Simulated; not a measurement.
**Run report: KSb3Si2, geometry relaxation (part 1 of 2)**

- system: KSb3Si2 (Cmmm, 6 atoms in the cell)
- method: DFT, r2SCAN+rVV10, plane waves, PAW, no spin polarisation

The structure was built on a prototype by a generator; it need not be a known phase. The geometry comes from this level: PBEsol. Figures and captions count atoms from 1; the log counts them from 0 in places.

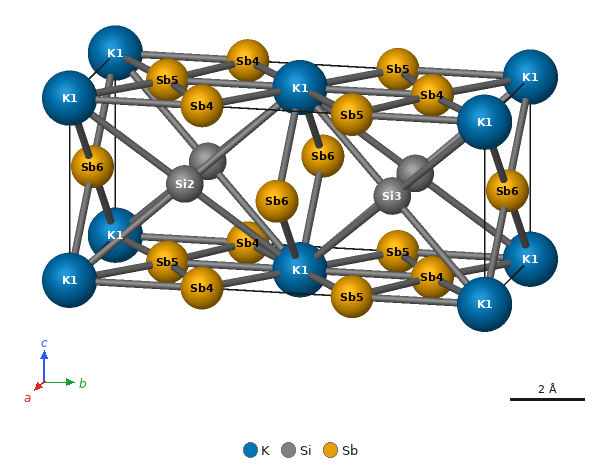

Figure 1. The structure as given in the input (ball-and-stick view of the cell 2 times as large as that of the calculation, set on its symmetry axes, seen slightly off an axis; atoms are numbered from 1 in the order of the input). An atom can appear more than once, as a periodic image.

Key numbers:

- outcome: converged
- space group (tolerance 0.01 Å): Cmmm (65)
- electrons treated: 62
- free energy: −22308.6103 eV
- Fermi energy: 8.617 eV
- pressure: 0.01 GPa
- final volume: 156.91 Å³
- largest force (length of the vector) at the end: under 0.001 eV/Å
- final cell: a = 6.323 Å, b = 6.323 Å, c = 5.091 Å, α = 90.00°, β = 90.00°, γ = 129.57°
- hardware: 2 threads of Intel Xeon (Sapphire Rapids), 32 GiB of memory available, shared host
- wall time: 80 s (CPU time 2.6 min)
- peak memory: 1.2 GiB

Input:
```yaml
crystal:
  lattice:
    - [2.6293649527, -5.7825871171, 0.0]
    - [2.6293649527, 5.7825871171, 0.0]
    - [0.0, 0.0, 5.0810109206]
  atoms:
    - { symbol: K, position: [0.0, 0.0, 0.0] }
    - { symbol: Si, position: [0.5, 0.0, 0.5] }
    - { symbol: Si, position: [0.0, 0.5, 0.5] }
    - { symbol: Sb, position: [0.6808774242, 0.3191225758, 0.0] }
    - { symbol: Sb, position: [0.3191225758, 0.6808774242, 0.0] }
    - { symbol: Sb, position: [0.5, 0.5, 0.5] }
kpoints:
  mp_grid: { grid: [6, 6, 4] }
hamiltonian:
  xc: r2scan
  dispersion: rvv10
scf:
  occupations: { method: fermi_dirac, width: 0.03 }
relax:
  f_tol: 0.01
  cell: {}
  max_steps: 120
```

Run as:
```bash
dft run input.yaml --threads 2 --pin off --max-ram 2211MiB --backend cpu --events-out ev --progress --plain --runs-dir out
```

The program's output:
```
Engine: dft, x86_64-unknown-linux-gnu
Pseudopotentials: kind: paw
Pseudopotential: K, paw, valence charge 9, recommended cutoff 500 eV (meta_gga), K.paw
Pseudopotential: Si, paw, valence charge 4, recommended cutoff 500 eV (meta_gga), Si.paw
Pseudopotential: Sb, paw, valence charge 15, recommended cutoff 500 eV (meta_gga), Sb.paw
Functional definition: r2SCAN+rVV10
  parameter k0 = 0.174
  parameter k1 = 0.065
  parameter a1 = 4.9479
  exchange = r2scan_x(k0 = k0, k1 = k1, a1 = a1)
  correlation = r2scan_c + rvv10(11.95, 0.0093)
Crystal: 6 atoms, lattice volume = 154.509 Å³
Basis set: ecut = 500 eV, 3903 PW (Γ), exchange–correlation on 216×216×180 points (64 copies of the dense FFT grid, shifted against one another)
Bands: 38, of which v1, the nominal top of the filled ones, is band 31 counted from 1 (30 counted from 0)
Symmetry: 8 space group operations
Space group: Cmmm (ITA 65), of the structure as read, at distance tolerance 5.4e-5 Å
k-points: 39 of 144
Non-local potential: K, projectors of the file, l = 0: 3, l = 1: 2, l = 2: 2
Non-local potential: Si, projectors of the file, l = 0: 2, l = 1: 2, l = 2: 2
Non-local potential: Sb, projectors of the file, l = 0: 2, l = 1: 2, l = 2: 2, l = 3: 2
PAW form: soft (Blöchl's): semilocal exchange-correlation on the pseudo side does not see the compensation charge
rVV10 density: all electrons in the spheres
PAW frozen core: K, regenerated for the run's functional (the file was generated under x = pbe(κ = 0.804, μ = 0.2195149727645171), c = pbe(β = 0.06672455060314922))
PAW frozen core: Si, regenerated for the run's functional (the file was generated under x = pbe(κ = 0.804, μ = 0.2195149727645171), c = pbe(β = 0.06672455060314922))
PAW frozen core: Sb, regenerated for the run's functional (the file was generated under x = pbe(κ = 0.804, μ = 0.2195149727645171), c = pbe(β = 0.06672455060314922))
PAW one-centre angular grid: K, 302 points (default); XC on 160 Gauss nodes
PAW one-centre angular grid: Si, 302 points (default); XC on 160 Gauss nodes
PAW one-centre angular grid: Sb, 590 points (default); XC on 160 Gauss nodes
Initial density: superposition of atomic densities (neutral atoms: chi_scale 0, normalization atom), corrected by the library's trained network
Initial wavefunctions: pseudopotential atomic-orbital guess
Functional: x = r2scan, c = r2scan + rvv10(b = 11.95, C = 0.0093); τ floored in thin density (d = 2e-4 eV/Å³)
SCF iter   1: F=—  HF=-22308.541631 eV  |F-HF|=—  |Δ(HF+E_count)|=         —  Δρ=4.63e-3  dr2=3.85e-2  dr2_τ=4.04e-3  ethr=1.77e-3  ⟨swp⟩=8.3  Hψ=6665  notcnv=0  defer=3
preconditioner: auto → Kerker (q_TF=auto, 2.343 Å⁻¹)  [metal: Δε(μ)=0.063 eV  Ē_g=9.542 eV  σ=0.030 eV  W_gap=0.47  n_scr=26 (ndim 8)  ℏωp=16.4 eV  f_vac=0.007  D(μ)=1.29/eV (n_scr^D=2)]
SCF iter   2: F=—  HF=-22308.577394 eV  |F-HF|=—  |Δ(HF+E_count)|=   3.58e-2  Δρ=2.85e-3  dr2=1.40e-2  dr2_τ=1.23e-4  ethr=6.21e-5  ⟨swp⟩=2.3  Hψ=2525  notcnv=0  defer=51
SCF iter   3: F=—  HF=-22308.575714 eV  |F-HF|=—  |Δ(HF+E_count)|=   1.68e-3  Δρ=4.76e-4  dr2=6.53e-4  dr2_τ=1.06e-5  ethr=2.25e-5  ⟨swp⟩=2.0  Hψ=2168  notcnv=0  defer=51
SCF iter   4: F=—  HF=-22308.575779 eV  |F-HF|=—  |Δ(HF+E_count)|=   6.55e-5  Δρ=2.14e-4  dr2=1.45e-4  dr2_τ=1.74e-6  ethr=1.05e-6  ⟨swp⟩=2.1  Hψ=1953  notcnv=0  defer=51
SCF iter   5: F=—  HF=-22308.575794 eV  |F-HF|=—  |Δ(HF+E_count)|=   1.47e-5  Δρ=7.28e-5  dr2=1.89e-5  dr2_τ=2.22e-7  ethr=2.35e-7  ⟨swp⟩=2.7  Hψ=2518  notcnv=0  defer=51
SCF iter   6: F=—  HF=-22308.575790 eV  |F-HF|=—  |Δ(HF+E_count)|=   4.62e-6  Δρ=2.68e-5  dr2=2.97e-6  dr2_τ=2.38e-8  ethr=3.04e-8  ⟨swp⟩=2.0  Hψ=1961  notcnv=0  defer=51
SCF iter   7: F=—  HF=-22308.575790 eV  |F-HF|=—  |Δ(HF+E_count)|=   2.89e-7  Δρ=9.63e-6  dr2=3.37e-7  dr2_τ=2.58e-9  ethr=4.79e-9  ⟨swp⟩=2.0  Hψ=1935  notcnv=0  defer=51
SCF iter   8: F=-22308.575790 eV  HF=-22308.575790 eV  |F-HF|=2.21e-8  |Δ(HF+E_count)|=   4.71e-8  Δρ=3.63e-6  dr2=4.72e-8  dr2_τ=6.65e-10  ethr=1.61e-10  ⟨swp⟩=4.8  Hψ=4786  notcnv=0
SCF 1 converged in 8 iterations: F = -22308.575790 eV  dr2 = 4.72e-8
  greatest PAW one-centre occupation: 0.994 electrons in one spin orbital (limit 2), on the Sb atom at site 4 (counted from 0), in its partial waves of l = 2
relax step   1: F+E_penalty+E_count = -22308.57578984 eV  Δ(F+E_penalty+E_count) = +0.000e0 eV  max|allowed force component| = 2.175e-1 eV/Å  Δτ_max = 0.0000 Å  P = +0.754 GPa  Ω = 154.509 Å³  (8 SCF iters, dr2 threshold 1.00e-7 eV, accepted)
Crystal: 6 atoms, lattice volume = 157.096 Å³
Basis set: ecut = 500 eV, 3963 PW (Γ), exchange–correlation on 216×216×180 points (64 copies of the dense FFT grid, shifted against one another)
rVV10 density: all electrons in the spheres
Initial density: handed on by an earlier stage of this run
Initial wavefunctions: those handed on with the density
iter 1 solved again at ethr=8.58e-6 eV; its pass at ethr=3.10e-3 eV (dr2=5.32e-3 eV) is discarded
SCF iter   1: F=—  HF=-22308.482824 eV  |F-HF|=—  |Δ(HF+E_count)|=         —  Δρ=1.66e-3  dr2=5.79e-3  dr2_τ=1.29e-1  ethr=8.58e-6  ⟨swp⟩=2.5  Hψ=8446  notcnv=0
preconditioner: auto → Kerker (q_TF=auto, 2.337 Å⁻¹)  [metal: Δε(μ)=0.023 eV  Ē_g=9.496 eV  σ=0.030 eV  W_gap=0.18  n_scr=26 (ndim 8)  ℏωp=16.2 eV  f_vac=0.009  D(μ)=3.22/eV (n_scr^D=20)]
SCF iter   2: F=—  HF=-22308.608453 eV  |F-HF|=—  |Δ(HF+E_count)|=   1.26e-1  Δρ=1.34e-3  dr2=3.89e-3  dr2_τ=6.67e-5  ethr=8.58e-6  ⟨swp⟩=3.0  Hψ=3483  notcnv=0
SCF iter   3: F=—  HF=-22308.608009 eV  |F-HF|=—  |Δ(HF+E_count)|=   4.44e-4  Δρ=6.66e-4  dr2=9.96e-4  dr2_τ=4.22e-6  ethr=6.28e-6  ⟨swp⟩=1.1  Hψ=1485  notcnv=0
SCF iter   4: F=—  HF=-22308.607912 eV  |F-HF|=—  |Δ(HF+E_count)|=   9.69e-5  Δρ=1.03e-4  dr2=3.39e-5  dr2_τ=4.02e-7  ethr=1.61e-6  ⟨swp⟩=2.0  Hψ=1834  notcnv=0
SCF iter   5: F=—  HF=-22308.607915 eV  |F-HF|=—  |Δ(HF+E_count)|=   2.84e-6  Δρ=5.29e-5  dr2=1.03e-5  dr2_τ=1.99e-7  ethr=5.46e-8  ⟨swp⟩=2.5  Hψ=2224  notcnv=0
SCF iter   6: F=—  HF=-22308.607914 eV  |F-HF|=—  |Δ(HF+E_count)|=   8.32e-7  Δρ=2.69e-5  dr2=1.88e-6  dr2_τ=2.78e-8  ethr=1.66e-8  ⟨swp⟩=2.9  Hψ=2724  notcnv=0
SCF iter   7: F=-22308.607913 eV  HF=-22308.607914 eV  |F-HF|=2.41e-7  |Δ(HF+E_count)|=   2.63e-7  Δρ=1.26e-5  dr2=4.23e-7  dr2_τ=4.97e-9  ethr=9.68e-10  ⟨swp⟩=4.6  Hψ=4804  notcnv=0
SCF 2 converged in 7 iterations: F = -22308.607913 eV  dr2 = 4.23e-7
relax step   2: F+E_penalty+E_count = -22308.60791326 eV  Δ(F+E_penalty+E_count) = -3.212e-2 eV  max|allowed force component| = 2.365e-2 eV/Å  Δτ_max = 0.0638 Å  P = +0.023 GPa  Ω = 157.096 Å³  energy of the carried Pulay correction = -1.575e-4 eV  (7 SCF iters, dr2 threshold 6.00e-7 eV, accepted)
Crystal: 6 atoms, lattice volume = 157.173 Å³
Basis set: ecut = 500 eV, 3983 PW (Γ), exchange–correlation on 216×216×180 points (64 copies of the dense FFT grid, shifted against one another)
rVV10 density: all electrons in the spheres
iter 1 solved again at ethr=1.02e-6 eV; its pass at ethr=3.10e-3 eV (dr2=6.33e-4 eV) is discarded
SCF iter   1: F=—  HF=-22308.608367 eV  |F-HF|=—  |Δ(HF+E_count)|=         —  Δρ=3.78e-4  dr2=5.79e-4  dr2_τ=1.16e-3  ethr=1.02e-6  ⟨swp⟩=3.1  Hψ=8392  notcnv=0
preconditioner: auto → Kerker (q_TF=auto, 2.336 Å⁻¹)  [metal: Δε(μ)=0.024 eV  Ē_g=9.502 eV  σ=0.030 eV  W_gap=0.19  n_scr=28 (ndim 8)  ℏωp=16.2 eV  f_vac=0.009  D(μ)=3.31/eV (n_scr^D=20)]
SCF iter   2: F=—  HF=-22308.610124 eV  |F-HF|=—  |Δ(HF+E_count)|=   1.76e-3  Δρ=2.58e-4  dr2=2.62e-4  dr2_τ=6.79e-7  ethr=9.33e-7  ⟨swp⟩=2.0  Hψ=2781  notcnv=0
SCF iter   3: F=—  HF=-22308.610066 eV  |F-HF|=—  |Δ(HF+E_count)|=   5.73e-5  Δρ=6.53e-5  dr2=1.09e-5  dr2_τ=6.31e-7  ethr=4.23e-7  ⟨swp⟩=2.0  Hψ=1848  notcnv=0
SCF iter   4: F=—  HF=-22308.610072 eV  |F-HF|=—  |Δ(HF+E_count)|=   5.85e-6  Δρ=3.85e-5  dr2=4.27e-6  dr2_τ=6.24e-8  ethr=1.75e-8  ⟨swp⟩=2.3  Hψ=2130  notcnv=0
SCF iter   5: F=-22308.610073 eV  HF=-22308.610073 eV  |F-HF|=1.36e-7  |Δ(HF+E_count)|=   7.05e-7  Δρ=9.87e-6  dr2=4.21e-7  dr2_τ=9.22e-9  ethr=7.31e-10  ⟨swp⟩=3.8  Hψ=5415  notcnv=0
SCF 3 converged in 5 iterations: F = -22308.610073 eV  dr2 = 4.21e-7
relax step   3: F+E_penalty+E_count = -22308.61007269 eV  Δ(F+E_penalty+E_count) = -2.159e-3 eV  max|allowed force component| = 4.867e-3 eV/Å  Δτ_max = 0.0032 Å  P = -0.062 GPa  Ω = 157.173 Å³  energy of the carried Pulay correction = -1.622e-4 eV  (5 SCF iters, dr2 threshold 4.53e-7 eV, accepted)
Crystal: 6 atoms, lattice volume = 156.914 Å³
Basis set: ecut = 500 eV, 3975 PW (Γ), exchange–correlation on 216×216×180 points (64 copies of the dense FFT grid, shifted against one another)
rVV10 density: all electrons in the spheres
iter 1 solved again at ethr=5.49e-8 eV; its pass at ethr=3.10e-3 eV (dr2=3.41e-5 eV) is discarded
SCF iter   1: F=—  HF=-22308.609989 eV  |F-HF|=—  |Δ(HF+E_count)|=         —  Δρ=9.14e-5  dr2=3.40e-5  dr2_τ=1.30e-4  ethr=5.49e-8  ⟨swp⟩=3.1  Hψ=7820  notcnv=0
preconditioner: auto → Kerker (q_TF=auto, 2.337 Å⁻¹)  [metal: Δε(μ)=0.027 eV  Ē_g=9.510 eV  σ=0.030 eV  W_gap=0.21  n_scr=28 (ndim 8)  ℏωp=16.2 eV  f_vac=0.009  D(μ)=3.32/eV (n_scr^D=20)]
SCF iter   2: F=—  HF=-22308.610180 eV  |F-HF|=—  |Δ(HF+E_count)|=   1.91e-4  Δρ=5.57e-5  dr2=1.09e-5  dr2_τ=9.42e-8  ethr=5.49e-8  ⟨swp⟩=2.0  Hψ=2696  notcnv=0
SCF iter   3: F=—  HF=-22308.610171 eV  |F-HF|=—  |Δ(HF+E_count)|=   8.74e-6  Δρ=2.15e-5  dr2=1.95e-6  dr2_τ=6.65e-8  ethr=1.77e-8  ⟨swp⟩=2.2  Hψ=1849  notcnv=0
SCF iter   4: F=—  HF=-22308.610171 eV  |F-HF|=—  |Δ(HF+E_count)|=   4.34e-8  Δρ=1.11e-5  dr2=3.86e-7  dr2_τ=5.55e-9  ethr=3.14e-9  ⟨swp⟩=2.1  Hψ=1743  notcnv=0
SCF iter   5: F=—  HF=-22308.610171 eV  |F-HF|=—  |Δ(HF+E_count)|=   4.78e-8  Δρ=3.74e-6  dr2=5.76e-8  dr2_τ=8.79e-10  ethr=6.22e-10  ⟨swp⟩=2.1  Hψ=1782  notcnv=0
SCF iter   6: F=-22308.610171 eV  HF=-22308.610171 eV  |F-HF|=1.62e-9  |Δ(HF+E_count)|=  3.89e-10  Δρ=1.03e-6  dr2=4.91e-9  dr2_τ=4.65e-11  ethr=4.45e-11  ⟨swp⟩=4.9  Hψ=4897  notcnv=0
SCF 4 converged in 6 iterations: F = -22308.610171 eV  dr2 = 4.91e-9
relax step   4: F+E_penalty+E_count = -22308.61017109 eV  Δ(F+E_penalty+E_count) = -9.840e-5 eV  max|allowed force component| = 3.400e-4 eV/Å  Δτ_max = 0.0016 Å  P = +0.011 GPa  Ω = 156.914 Å³  energy of the carried Pulay correction = -1.465e-4 eV  (6 SCF iters, dr2 threshold 2.76e-8 eV, accepted)
rVV10 density: all electrons in the spheres
Initial wavefunctions: pseudopotential atomic-orbital guess (no wavefunctions were taken with the density)
iter 1 solved again at ethr=1.89e-7 eV; its pass at ethr=3.10e-3 eV (dr2=1.17e-4 eV) is discarded
```
